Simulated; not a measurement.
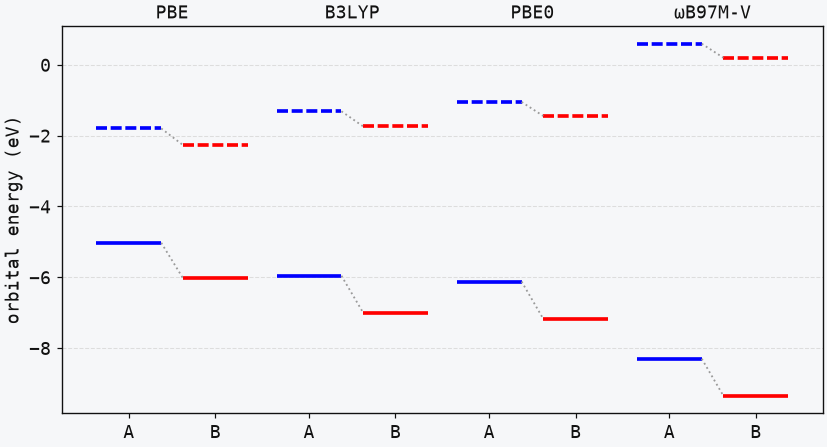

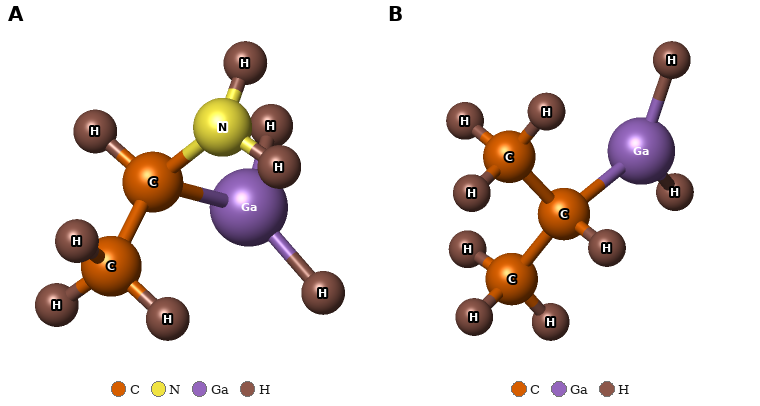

One change: A, C₂H₈GaN (SMILES C[C@@H](N)[GaH2]), becomes B, C₃H₉Ga (SMILES C[CH](C)[GaH2]). NH₂ on C is replaced by CH₃. HOMO (solid) and LUMO (dashed) computed in def2-TZVPP at PBE0-D4/def2-TZVP geometries, both minima by their frequencies, gas phase. Empty levels above zero depend strongly on the basis.

What does the change do to HOMO and LUMO?

PBE: the HOMO falls by 1.00 eV, the LUMO falls by 0.47 eV, and the separation goes from 3.23 to 3.76 eV. B3LYP: the HOMO falls by 1.04 eV, the LUMO falls by 0.43 eV, and the separation goes from 4.65 to 5.26 eV. PBE0: the HOMO falls by 1.05 eV, the LUMO falls by 0.40 eV, and the separation goes from 5.07 to 5.73 eV. ωB97M-V: the HOMO falls by 1.05 eV, the LUMO falls by 0.40 eV, and the separation goes from 8.90 to 9.55 eV.

Do the functionals agree on the effect?

They agree on the direction for both levels; the HOMO shift lies between −1.05 and −1.00 eV and the LUMO shift between −0.47 and −0.40 eV, while the separations themselves differ by up to 5.8 eV between functionals.
